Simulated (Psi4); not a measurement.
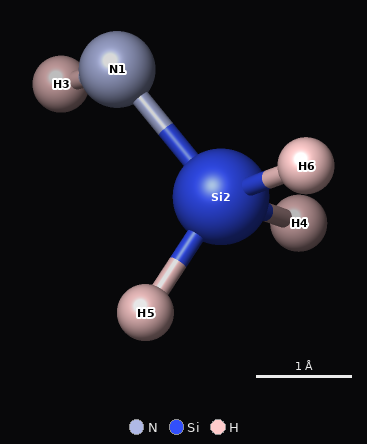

Fig. 1: The structure as given in the input (ball-and-stick view, seen at a tilt; atoms are numbered from 1 in the order of the input). Bond lengths as drawn: H–N 1.02 Å, H–Si 1.48 to 1.49 Å and N–Si 1.75 Å.

**Single-point calculation, with input and output: SiNH$_{4}$ (charge +1)**

The run: single-point calculation of SiNH$_{4}$, charge +1. Method and program: MP2/cc-pVTZ, RHF (Psi4 1.11).

The geometry is that of the parent species in another charge or spin state. The geometry comes from this level: PBE0-D4/def2-TZVP.

The input (h4nsi.in)
```
memory 1.6 GB

molecule m {
  1 1
  N      0.592100    -0.835200     0.909500
  Si    -0.203700     0.347600    -0.110000
  H      0.922800    -1.640700     0.372700
  H     -1.310600    -0.282300    -0.885500
  H      0.789500     0.911800    -1.068900
  H     -0.748100     1.434800     0.736200
  symmetry c1
}

set {
  basis           cc-pVTZ
  puream          true
  scf_type        df
  num_frozen_docc 6
  d_convergence   0.0001
  e_convergence   0.0001
}

E, wfn = energy('mp2', return_wfn=True)
```

Hardware: 1 thread of Intel Xeon @ 2.50GHz (Skylake/Cascade Lake), 16 GiB of memory available, shared host.

Launch command:
```bash
psi4 -i h4nsi.in -o h4nsi.out -n 1
```

The program's output
```
Psi4 1.11 release

   => Loading Basis Set <=

    Name: CC-PVTZ
    Role: ORBITAL
    Keyword: BASIS

         ---------------------------------------------------------
                                   SCF
                              RHF Reference
                        1 Threads,   1525 MiB Core
         ---------------------------------------------------------

  ==> Geometry <==

    Molecular point group: c1
    Full point group: C1

    Geometry (in Angstrom), charge = 1, multiplicity = 1:

       Center              X                  Y                   Z               Mass
    ------------   -----------------  -----------------  -----------------  -----------------
         N            0.543346551191    -0.801650132055     0.718107500861    14.003074004430
         SI          -0.252453448809     0.381149867945    -0.301392499139    27.976926534650
         H            0.874046551191    -1.607150132055     0.181307500861     1.007825032230
         H           -1.359353448809    -0.248750132055    -1.076892499139     1.007825032230
         H            0.740746551191     0.945349867945    -1.260292499139     1.007825032230
         H           -0.796853448809     1.468349867945     0.544807500861     1.007825032230

  Running in c1 symmetry.

  Rotational constants: A =      2.49779  B =      0.44813  C =      0.43841 [cm^-1]
  Rotational constants: A =  74881.95126  B =  13434.67642  C =  13143.31197 [MHz]
  Nuclear repulsion =   56.674425113493072

  Charge       = 1
  Multiplicity = 1
  Electrons    = 24
  Nalpha       = 12
  Nbeta        = 12

  ==> Algorithm <==

  SCF Algorithm Type is DF.
  DIIS enabled.
  MOM disabled.
  Fractional occupation disabled.
  Guess Type is SAD.
  Energy threshold   = 1.00e-04
  Density threshold  = 1.00e-04
  Integral threshold = 1.00e-12

  ==> Primary Basis <==

  Basis Set: CC-PVTZ
    Blend: CC-PVTZ
    Number of shells: 46
    Number of basis functions: 120
    Number of Cartesian functions: 134
    Spherical Harmonics?: true
    Max angular momentum: 3

   => Loading Basis Set <=

    Name: (CC-PVTZ AUX)
    Role: JKFIT
    Keyword: DF_BASIS_SCF

  ==> Integral Setup <==

  DFHelper Memory: AOs need 0.038 GiB; user supplied 1.118 GiB.
  SCF_SUBTYPE=INCORE selected. In-core MEM_DF algorithm will be used.
  Using in-core AOs.

  ==> MemDFJK: Density-Fitted J/K Matrices <==

    J tasked:                   Yes
    K tasked:                   Yes
    wK tasked:                   No
    Memory [MiB]:              1144
    Algorithm:                 Core
    Schwarz Cutoff:           1E-12
    Mask sparsity (%):       0.0694
    Fitting Condition:        1E-10

   => Auxiliary Basis Set <=

  Basis Set: (CC-PVTZ AUX)
    Blend: CC-PVTZ-JKFIT
    Number of shells: 102
    Number of basis functions: 320
    Number of Cartesian functions: 381
    Spherical Harmonics?: true
    Max angular momentum: 4

  Minimum eigenvalue in the overlap matrix is 2.0431261425E-03.
  Reciprocal condition number of the overlap matrix is 3.7350604240E-04.
    Using symmetric orthogonalization.

  ==> Pre-Iterations <==

  SCF Guess: Superposition of Atomic Densities via on-the-fly atomic UHF (no occupation information).

   -------------------------
    Irrep   Nso     Nmo
   -------------------------
     A        120     120
   -------------------------
    Total     120     120
   -------------------------

  ==> Iterations <==

                           Total Energy        Delta E     RMS |[F,P]|

   @DF-RHF iter SAD:  -344.82955450483638   -3.44830e+02   0.00000e+00
   @DF-RHF iter   1:  -345.18494398815261   -3.55389e-01   2.31756e-03 ADIIS/DIIS
   @DF-RHF iter   2:  -345.26910607490106   -8.41621e-02   1.63367e-03 ADIIS/DIIS
   @DF-RHF iter   3:  -345.29216700242563   -2.30609e-02   4.79127e-04 ADIIS/DIIS
   @DF-RHF iter   4:  -345.30029484153863   -8.12784e-03   2.08777e-04 ADIIS/DIIS
   @DF-RHF iter   5:  -345.30207353202820   -1.77869e-03   5.80584e-05 DIIS
   @DF-RHF iter   6:  -345.30223340585070   -1.59874e-04   9.88957e-06 DIIS
   @DF-RHF iter   7:  -345.30223584552721   -2.43968e-06   1.74359e-06 DIIS
  Energy and wave function converged.

  ==> Post-Iterations <==

    Orbital Energies [Eh]
    ---------------------

    Doubly Occupied:

       1A    -69.035892     2A    -16.010368     3A     -6.386339
       4A     -4.493499     5A     -4.491747     6A     -4.490823
       7A     -1.459979     8A     -1.025699     9A     -0.902910
      10A     -0.818782    11A     -0.724614    12A     -0.698531

    Virtual:

      13A     -0.327710    14A     -0.101727    15A     -0.040000
      16A     -0.023257    17A     -0.015264    18A      0.000772
      19A      0.109215    20A      0.114875    21A      0.132629
      22A      0.147823    23A      0.160812    24A      0.201723
      25A      0.211476    26A      0.230163    27A      0.270702
      28A      0.332474    29A      0.391337    30A      0.415604
      31A      0.440652    32A      0.465066    33A      0.537846
      34A      0.581062    35A      0.626209    36A      0.628540
      37A      0.642509    38A      0.708748    39A      0.738873
      40A      0.841924    41A      0.847803    42A      0.869897
      43A      0.896484    44A      0.960728    45A      0.974747
      46A      0.999710    47A      1.002611    48A      1.066117
      49A      1.163923    50A      1.199154    51A      1.217508
      52A      1.247863    53A      1.293129    54A      1.334903
      55A      1.342382    56A      1.384632    57A      1.458185
      58A      1.494745    59A      1.531758    60A      1.538567
      61A      1.586164    62A      1.628382    63A      1.723790
      64A      1.752310    65A      2.405120    66A      2.419377
      67A      2.449606    68A      2.546286    69A      2.723038
      70A      2.881042    71A      2.959502    72A      2.971819
      73A      3.119557    74A      3.127837    75A      3.212585
      76A      3.257816    77A      3.268103    78A      3.272942
      79A      3.298765    80A      3.404057    81A      3.443778
      82A      3.464830    83A      3.500227    84A      3.570264
      85A      3.627591    86A      3.644678    87A      3.661214
      88A      3.699649    89A      3.721850    90A      3.744155
      91A      3.770938    92A      3.828053    93A      3.876283
      94A      3.937685    95A      3.960458    96A      3.981943
      97A      4.004672    98A      4.029486    99A      4.038385
     100A      4.127334   101A      4.159847   102A      4.209601
     103A      4.264622   104A      4.295427   105A      4.297103
     106A      4.358672   107A      4.374540   108A      4.465545
     109A      4.681223   110A      4.719632   111A      4.737246
     112A      4.837610   113A      4.907501   114A      5.056545
     115A      5.482188   116A      5.566681   117A      5.637115
     118A      5.756115   119A      5.904673   120A      9.881110

    Final Occupation by Irrep:
              A
    DOCC [    12 ]
    NA   [    12 ]
    NB   [    12 ]

  @DF-RHF Final Energy:  -345.30223584552721

   => Energetics <=

    Nuclear Repulsion Energy =             56.6744251134930721
    One-Electron Energy =                -582.8748446389348601
    Two-Electron Energy =                 180.8981836799146095
    Total Energy =                       -345.3022358455272069

Computation Completed

Properties will be evaluated at   0.000000,   0.000000,   0.000000 [a0]

Properties computed using the SCF density matrix

 Multipole Moments:

 ------------------------------------------------------------------------------------
     Multipole            Electronic (a.u.)      Nuclear  (a.u.)        Total (a.u.)
 ------------------------------------------------------------------------------------

 L = 1.  Multiply by 2.5417464519 to convert [e a0] to [Debye]
 Dipole X            :          0.9674022           -0.5146409            0.4527613
 Dipole Y            :         -1.4280148            0.5335579           -0.8944569
 Dipole Z            :          1.2976916           -1.5189854           -0.2212939
 Magnitude           :                                                    1.0266532

 ------------------------------------------------------------------------------------

	total time  =          2 seconds =       0.03 minutes

  //>>>>>>>>>>>>>>>>>>>>>>>>>>>>>>>>>>>//
  //               DFMP2               //
  //<<<<<<<<<<<<<<<<<<<<<<<<<<<<<<<<<<<//

   => Loading Basis Set <=

    Name: (CC-PVTZ AUX)
    Role: RIFIT
    Keyword: DF_BASIS_MP2

	 --------------------------------------------------------
	                          DF-MP2
	      2nd-Order Density-Fitted Moller-Plesset Theory
	              RMP2 Wavefunction,   1 Threads

	 --------------------------------------------------------

   => Auxiliary Basis Set <=

  Basis Set: (CC-PVTZ AUX)
    Blend: CC-PVTZ-RI
    Number of shells: 95
    Number of basis functions: 323
    Number of Cartesian functions: 397
    Spherical Harmonics?: true
    Max angular momentum: 4

	 --------------------------------------------------------
	                 NBF =   120, NAUX =   323
	 --------------------------------------------------------
	   CLASS    FOCC     OCC    AOCC    AVIR     VIR    FVIR
	   PAIRS       6      12       6     108     108       0
	 --------------------------------------------------------

	-----------------------------------------------------------
	 ==================> DF-MP2 Energies <====================
	-----------------------------------------------------------
	 Reference Energy          =    -345.3022358455272069 [Eh]
	 Singles Energy            =      -0.0000000000000000 [Eh]
	 Same-Spin Energy          =      -0.0455009865597461 [Eh]
	 Opposite-Spin Energy      =      -0.2347150532250518 [Eh]
	 Correlation Energy        =      -0.2802160397847979 [Eh]
	 Total Energy              =    -345.5824518853120253 [Eh]
	-----------------------------------------------------------
	 ================> DF-SCS-MP2 Energies <==================
	-----------------------------------------------------------
	 SCS Same-Spin Scale       =       0.3333333333333333 [-]
	 SCS Opposite-Spin Scale   =       1.2000000000000000 [-]
	 SCS Same-Spin Energy      =      -0.0151669955199154 [Eh]
	 SCS Opposite-Spin Energy  =      -0.2816580638700621 [Eh]
	 SCS Correlation Energy    =      -0.2968250593899775 [Eh]
	 SCS Total Energy          =    -345.5990609049171667 [Eh]
	-----------------------------------------------------------

	total time  =          0 seconds =       0.00 minutes

    Psi4 run time: 0:00:02.14
```

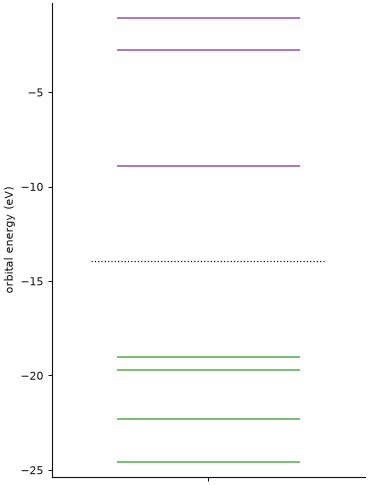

Fig. 2: Orbital energies near the frontier (SCF reference); the dotted line parts filled from empty levels, and levels within 0.02 eV of each other stand side by side. Highest filled −19.01 eV, lowest empty −8.92 eV, 10.09 eV apart.

Results in brief

```csv
quantity,value
outcome,converged
total energy,−345.582452 hartree
SCF energy,−345.302236 hartree
MP2 energy,−345.582452 hartree
correlation energy,−0.280216 hartree
basis functions,120
HOMO of the SCF reference,−19.01 eV
LUMO of the SCF reference,−8.92 eV
wall time,3.6 s
peak memory,0.33 GiB
```
